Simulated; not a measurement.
**CH$_{5}$BO$_{3}$···HCl: density, localisation and related maps**

```yaml
atoms:
  - { symbol: B, position_ang: [-0.8176, 0.6743, 0.3547] }
  - { symbol: O, position_ang: [-0.1422, -0.5774, 0.5577] }
  - { symbol: C, position_ang: [0.1739, -1.4153, -0.5129] }
  - { symbol: O, position_ang: [-1.2033, 1.3384, 1.4574] }
  - { symbol: O, position_ang: [-1.1201, 1.1700, -0.8571] }
  - { symbol: H, position_ang: [1.7809, 0.6014, 0.7509] }
  - { symbol: Cl, position_ang: [2.1986, 1.5645, -0.0188] }
  - { symbol: H, position_ang: [-0.7047, -1.6592, -1.1238] }
  - { symbol: H, position_ang: [0.5703, -2.3481, -0.1099] }
  - { symbol: H, position_ang: [0.9498, -0.9775, -1.1585] }
  - { symbol: H, position_ang: [-1.0264, 0.8430, 2.2524] }
  - { symbol: H, position_ang: [-0.6592, 0.7858, -1.5918] }
```

Not at a stationary point (largest force 2.0 eV/Å).

All numbers below come from RKS BHLYP-D4/def2-SVP.

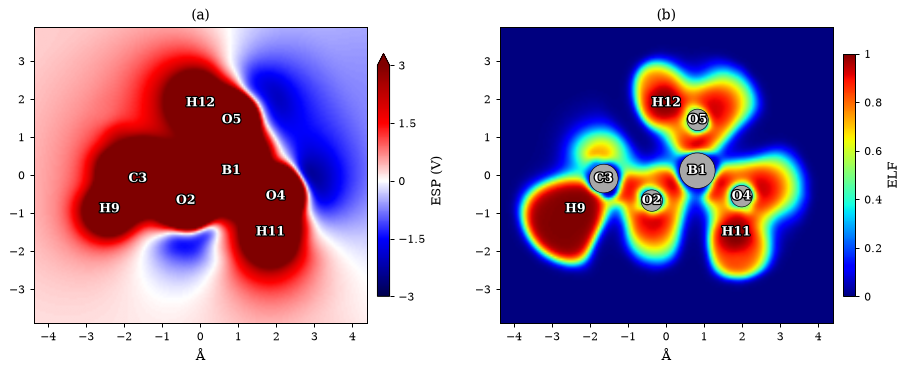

Figure 1. (a) electrostatic potential; (b) electron localisation function on the plane of atoms B1, O4 and H11. Grey discs cover the atomic cores in the ELF map.

What does the map show?

Answer. The section cuts through B, O, C and H sites.
B–O (1.34 Å): the ELF peaks at about 0.90 between the atoms, as expected for a polar covalent bond.
C–O (1.40 Å): the ELF peaks at about 0.90 between the atoms, as expected for a polar covalent bond.
O–H (0.95 Å): the ELF climbs to about 1 towards the hydrogen, as it does in any bond to H; a covalent bond by its length.
B–O (1.44 Å): the ELF peaks at about 0.90 between the atoms; a polar covalent bond.
C–H (1.09 Å): the ELF climbs to about 1 towards the hydrogen; an ordinary covalent bond to hydrogen.
The ELF also peaks beside O2, O4 and O5, away from the bonds: lone-pair regions.
Outside the dense part of the complex the potential is most negative (−2.3 V) near O4.

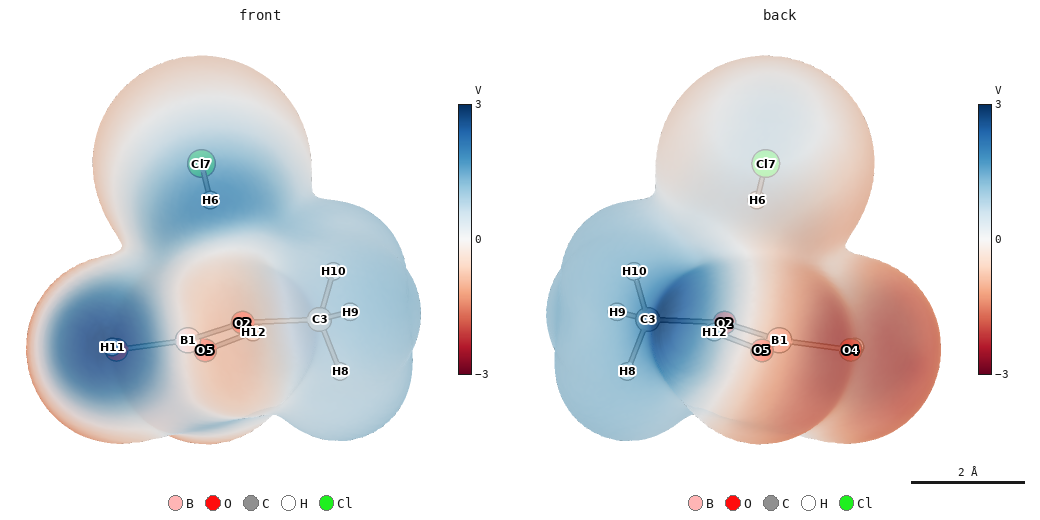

Figure 2. The electrostatic potential painted on the density surface at 0.002 e/bohr³, seen from the front and from behind; red is negative and blue positive.

Describe the electrostatic potential map.

Answer. The most negative region (about −1.8 V, or −42 kcal/mol for a unit charge) lies over O4 and O5, the most positive (about +2.7 V, or +62 kcal/mol for a unit charge) over H12. Cl7 shows a σ-hole: about +0.3 V, or +7 kcal/mol for a unit charge at the tip opposite its bond, against about −0.4 V, or −9 kcal/mol for a unit charge on its flanks.

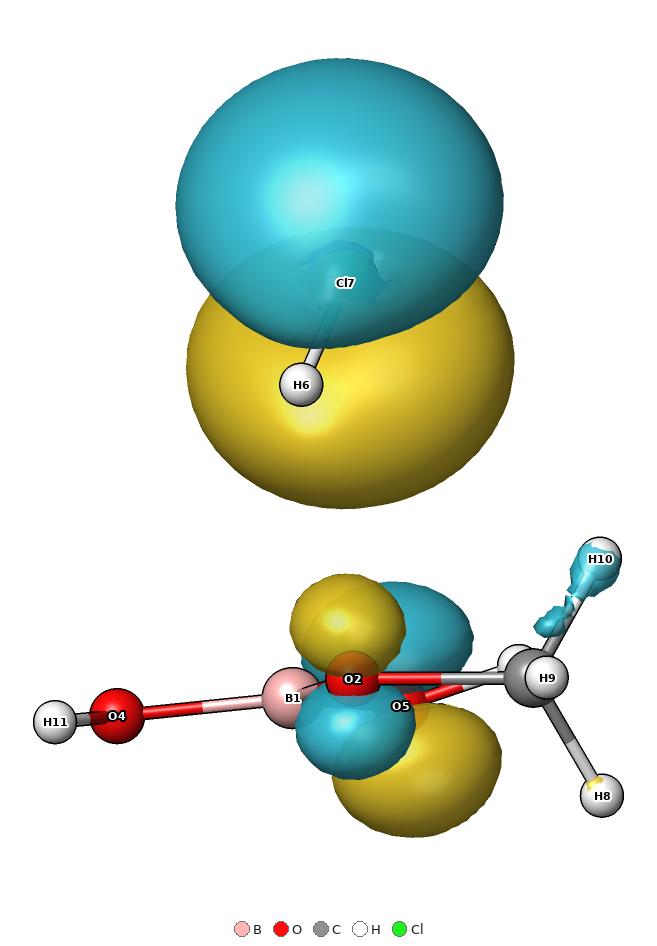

Figure 3. The HOMO−1 at ±0.1 Å⁻³ᐟ² (yellow and cyan are the two phases), seen at a tilt.

Describe this orbital and give its energy.

Answer. By Hirshfeld shares it lies mainly on Cl7 (about 80 %) and O5 (about 10 %); largely a lone pair of Cl7. Its energy is −10.45 eV.

The BHLYP-D4/def2-SVP relaxation behind this (12 atoms in its input) took 35 s on 2 threads of Arm Neoverse V2, with a peak memory of 0.28 GiB. Launch command: `dft run input.yaml --threads 2 --pin off --max-ram 3072MiB --backend cpu --events-out ev --progress --plain --runs-dir out`. The host was shared, so the time is rough. The program was a development build.
